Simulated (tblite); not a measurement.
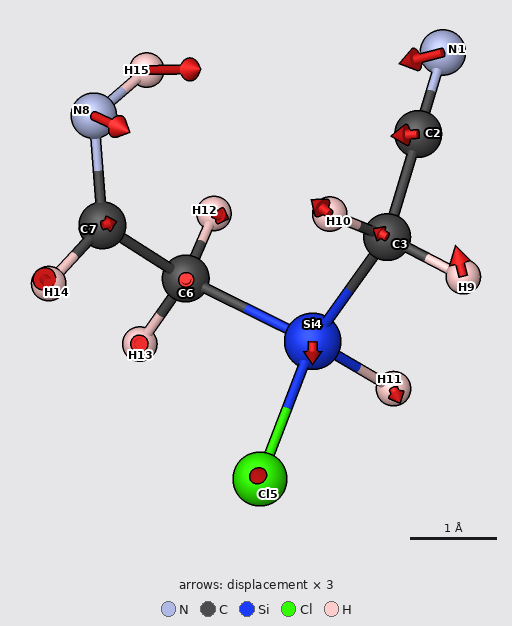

A relaxation of C4H7ClN2Si. The starting structure is drawn; red arrows show the displacements, magnified 3 times. The two geometries are superimposed by the best rigid fit.

Style: ball-and-stick. Shown from a free direction.

The calculation used tblite, GFN2-xTB geometry optimisation, gas phase. 

Atoms of which element are displaced furthest, and by how much?

Answer. Hydrogen: up to 0.39 Å, against 0.22 Å for nitrogen.

What happened in the run?

Answer. After 81 geometry steps the energy has fallen by 5.58 kcal/mol. H15 moves most after the best rigid fit: 0.39 Å. By element the largest moves are H 0.39 Å, N 0.22 Å, C 0.12 Å, Si 0.10 Å, Cl 0.08 Å. Among the contacts that change: Si4–C6 1.858 → 1.913 Å, C3–Si4 1.874 → 1.922 Å, Si4–Cl5 2.065 → 2.019 Å, C7–N8 1.297 → 1.252 Å. Bond angles that change, for instance: C3–Si4–C6 112.8° → 107.4°, C6–C7–N8 123.2° → 127.9°, Cl5–Si4–H11 105.7° → 110.2°.

Cost: the GFN2-xTB geometry optimisation behind this (15 atoms in its input) took 0.67 s of wall time on one thread of Arm Neoverse V1, with a peak memory of 0.18 GiB. The host was shared with other jobs.
